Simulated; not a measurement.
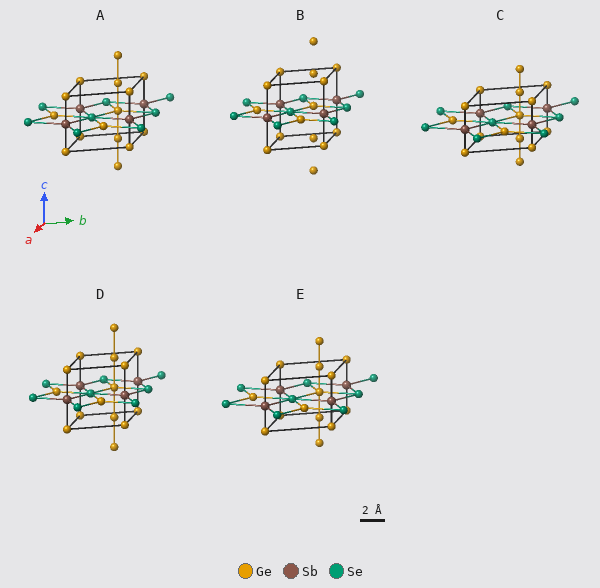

5 geometries from one relaxation of crystalline Ge$_{3}$SbSe (a generated structure, set up in P-6m2) (coarse preliminary run), in shuffled order. Style: ball-and-stick. Shown: the cell of the calculation, slightly off an axis.

The calculation used an electronic-structure code, DFT PBE, scalar-relativistic, plane waves, PAW. Set-up: plane-wave cutoff 420 eV; k-point mesh 3 × 3 × 4; occupations gaussian; smearing width 0.1 eV; no spin polarisation; cell and atoms relaxed; force threshold 0.04 eV/Å; at most 70 steps.

Q: Put them in the order of the run, from the start to the converged end.

A: C, E, A, D, B. They are steps 0, 2, 4, 6, 14, at +10.673 eV per cell of the calculation, +5.617 eV per cell of the calculation, +2.718 eV per cell of the calculation, +0.649 eV per cell of the calculation relative to the last. After 12 accepted moves (14 points after the start) the energy has fallen by 10.673 eV per cell of the calculation. All forces vanish by symmetry, so only the cell relaxes. The pressure goes from 31.98 to 0.08 GPa. The SCF was repeated twice at an unchanged geometry on a basis and grid sized afresh for the cell, which shifted the energy by 0.371 eV per cell of the calculation at most. No atom moves by more than 0.005 Å relative to the cell. Cell: a = b 5.949 → 5.017 Å (−15.7 %), c 4.038 → 5.622 Å (+39.2 %). Volume −1.0 %. Near-neighbour distances that change, for instance: Ge–Ge 2.019 → 2.811 Å, Ge–Sb 2.019 → 2.811 Å, Ge–Se 3.434 → 2.896 Å, Sb–Se 3.434 → 2.896 Å. Near contacts open: Ge–Ge (2.02 → 2.81 Å). The space group stays P-6m2 (No. 187). Cost: 79 s on 1 thread of Arm Neoverse V2, on a shared host, peak memory 0.38 GiB.

Limits of the set-up: the k-point mesh may be coarse for a cell with partly filled bands.
